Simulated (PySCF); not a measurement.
## C$_{2}$H$_{8}$OSi$_{2}$: spin–spin coupling calculation

- system: C$_{2}$H$_{8}$OSi$_{2}$
- method: PBE0/6-311G** indirect spin-spin coupling, non-relativistic, gas phase (PySCF 2.14.0)

The geometry comes from this level: GFN2-xTB. It belongs to a series of runs on one base structure; here: PBE0/6-311G**; guess vsap. Figures and captions count atoms from 1; the log counts them from 0 in places.

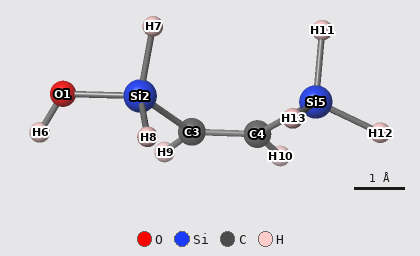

Figure 1. The structure as given in the input (ball-and-stick view, seen at a tilt; atoms are numbered from 1 in the order of the input). Bond lengths as drawn: C–C 1.33 Å, C–H 1.09 Å, C–Si 1.88 Å, H–O 0.95 Å, H–Si 1.46 to 1.47 Å and O–Si 1.63 Å.

Input file
```
{"job": {"kind": "j", "xc": "PBE0", "basis": "6-311G**", "scf": {"guess": "vsap"}}, "charge": 0, "multiplicity": 1}
O      2.955564    -0.404939    -0.535701
Si     1.413514    -0.661433    -0.075181
C      0.423076     0.934071    -0.232802
C     -0.894918     1.065399    -0.095469
Si    -2.117732    -0.309515     0.290899
H      3.504340     0.259143    -0.128648
H      1.009927    -1.686308    -1.027921
H      1.378296    -1.116489     1.320371
H      0.999900     1.826470    -0.472392
H     -1.327096     2.054569    -0.226501
H     -2.405813    -1.072952    -0.927324
H     -3.354471     0.317200     0.772090
H     -1.588977    -1.204730     1.320853
```

The first line tells a small driver script what to run in PySCF; the rest is the geometry in Å.

Launched with:
```bash
OMP_NUM_THREADS=1 python <driver script> task.json out
```

Output
```
final grid: 100456 points
cycle   1  E = -732.9285349815  dE =  9.007e-01  |g| = 2.659e+00  |ddm| = 6.799e+00
cycle   2  E = -729.3193248706  dE =  3.609e+00  |g| = 4.454e+00  |ddm| = 7.156e+00
cycle   3  E = -734.7239783892  dE = -5.405e+00  |g| = 7.562e-01  |ddm| = 2.882e+00
cycle   4  E = -734.7826582352  dE = -5.868e-02  |g| = 5.698e-01  |ddm| = 1.196e+00
cycle   5  E = -734.8550220758  dE = -7.236e-02  |g| = 1.173e-01  |ddm| = 5.074e-01
cycle   6  E = -734.8580276038  dE = -3.006e-03  |g| = 4.749e-02  |ddm| = 1.129e-01
cycle   7  E = -734.8585693957  dE = -5.418e-04  |g| = 2.005e-02  |ddm| = 5.024e-02
cycle   8  E = -734.8586726344  dE = -1.032e-04  |g| = 3.050e-03  |ddm| = 1.925e-02
cycle   9  E = -734.8586744935  dE = -1.859e-06  |g| = 3.448e-04  |ddm| = 2.831e-03
cycle  10  E = -734.8586745304  dE = -3.690e-08  |g| = 1.340e-04  |ddm| = 6.652e-04
cycle  11  E = -734.8586745349  dE = -4.484e-09  |g| = 1.650e-05  |ddm| = 1.587e-04
cycle  12  E = -734.8586745350  dE = -6.321e-11  |g| = 3.868e-06  |ddm| = 2.188e-05
converged SCF energy = -734.8586745350

Indirect spin-spin couplings (Hz)
  i      j    bonds     total        FC       PSO       DSO        SD
  0 O    1 Si   1    -23.894   -18.391    -5.980     0.037     0.440
  0 O    2 C    2     -0.564    -0.713     0.134     0.015         -
  0 O    3 C    3     -0.407    -0.322    -0.128     0.043         -
  0 O    5 H    1    -84.271   -71.346   -12.472    -0.454         -
  0 O    6 H    2    -16.626   -16.721    -0.004     0.099         -
  0 O    7 H    2     -3.118    -3.349     0.016     0.214         -
  0 O    8 H    3     -0.293    -0.300     0.026    -0.019         -
  0 O    9 H    4     -0.191    -0.233    -0.110     0.152         -
  1 Si   2 C    1    -61.123   -61.571     1.799    -0.110    -1.240
  1 Si   3 C    2     -5.445    -5.164    -0.203     0.007    -0.085
  1 Si   4 Si   3     12.239    12.159     0.110     0.011    -0.041
  1 Si   5 H    2      0.313    -0.452     0.327     0.618    -0.180
  1 Si   6 H    1   -205.312  -205.969     1.057    -0.346    -0.055
  1 Si   7 H    1   -182.028  -182.671     0.997    -0.340    -0.015
  1 Si   8 H    2     -5.609    -5.710     0.022     0.111    -0.032
  1 Si   9 H    3    -19.852   -19.862    -0.250     0.263    -0.003
  1 Si  10 H    4      1.587     1.582     0.003    -0.024     0.026
  1 Si  11 H    4     -1.301    -1.386    -0.115     0.195     0.004
  1 Si  12 H    4      0.413     0.485     0.062    -0.160     0.026
  2 C    3 C    1     61.491    71.391   -10.091     0.191         -
  2 C    4 Si   2     -2.653    -2.326    -0.231     0.019    -0.116
  2 C    5 H    3     -0.399    -0.347     0.018    -0.070         -
  2 C    6 H    2      7.731     7.956    -0.030    -0.196         -
  2 C    7 H    2     10.463    10.666    -0.072    -0.132         -
  2 C    8 H    1    131.135   130.239     0.002     0.894         -
  2 C    9 H    2     -7.456    -5.449    -1.625    -0.382         -
  2 C   10 H    3      2.062     2.188     0.012    -0.138         -
  2 C   11 H    3      6.301     6.480     0.188    -0.367         -
  2 C   12 H    3      1.154     1.284    -0.098    -0.032         -
  3 C    4 Si   1    -57.948   -57.923     1.474    -0.083    -1.416
  3 C    5 H    4     -0.345    -0.279     0.205    -0.271         -
  3 C    6 H    3      0.707     0.822    -0.024    -0.092         -
  3 C    7 H    3      0.812     0.921    -0.020    -0.089         -
  3 C    8 H    2     -7.732    -5.673    -1.689    -0.369         -
  3 C    9 H    1    134.246   133.367     0.039     0.841         -
  3 C   10 H    2      1.129     1.257     0.042    -0.170         -
  3 C   11 H    2      2.545     2.756    -0.060    -0.151         -
  3 C   12 H    2      2.989     3.202    -0.021    -0.191         -
  4 Si   6 H    4      1.167     1.159     0.015    -0.059     0.052
  4 Si   7 H    4      0.959     0.948     0.002    -0.035     0.043
  4 Si   8 H    3    -20.153   -20.181    -0.254     0.291    -0.009
  4 Si   9 H    2     -8.055    -8.314     0.116     0.175    -0.033
  4 Si  10 H    1   -174.337  -174.711     0.529    -0.176     0.021
  4 Si  11 H    1   -172.655  -173.004     0.479    -0.162     0.032
  4 Si  12 H    1   -172.585  -172.938     0.528    -0.192     0.017
  5 H    6 H    3      9.360    10.521     2.754    -3.915         -
  5 H    7 H    3     -1.398    -0.854     0.811    -1.354         -
  5 H    8 H    4      0.175     0.002    -0.594     0.766         -
  5 H    9 H    5     -0.296    -0.091     0.631    -0.836         -
  5 H   10 H    6     -0.315     0.034     0.651    -1.000         -
  5 H   11 H    6     -0.314     0.057     0.536    -0.906         -
  5 H   12 H    6     -0.289     0.007     0.524    -0.820         -
  6 H    7 H    2     10.511    11.782     0.909    -2.180         -
  6 H    8 H    3      2.666     3.351     1.095    -1.780         -
  6 H    9 H    4     -2.189    -1.844     0.906    -1.251         -
  6 H   10 H    5      0.706     0.265    -0.503     0.943         -
  6 H   11 H    5     -0.482     0.047     0.503    -1.032         -
  6 H   12 H    5      2.056     1.834    -0.252     0.473         -
  7 H    8 H    3      1.242     1.812     0.990    -1.560         -
  7 H    9 H    4     -1.561    -1.239     0.892    -1.214         -
  7 H   10 H    5      0.688     0.940     0.239    -0.491         -
  7 H   12 H    5      0.645    -0.082    -0.821     1.548         -
  8 H    9 H    3     17.112    17.384    -0.171    -0.102         -
  8 H   10 H    4     -2.757    -2.424     0.867    -1.200         -
  8 H   11 H    4      1.114     1.496     0.869    -1.251         -
  8 H   12 H    4     -2.117    -1.770     0.943    -1.291         -
  9 H   10 H    3      1.464     1.969     0.863    -1.368         -
  9 H   11 H    3      2.220     2.121    -0.038     0.136         -
  9 H   12 H    3      5.604     6.398     1.250    -2.044         -
 10 H   11 H    2     -1.403    -0.245     0.952    -2.110         -
 10 H   12 H    2      0.151     1.288     0.920    -2.057         -
 11 H   12 H    2     -0.507     0.665     0.923    -2.095         -
```

Summary

```csv
quantity,value
outcome,converged
total energy,−734.858675 hartree
HOMO,−7.92 eV
LUMO,−0.94 eV
dipole moment,1.85 D
hardware,"1 CPU thread, shared host"
wall time,28 s
peak memory,0.76 GiB
```

Notes

Settings chosen away from the usual ones: PBE0/6-311G**; guess vsap.

Hardware: one thread of Intel Xeon Platinum 8488C. The machine was shared with other jobs.
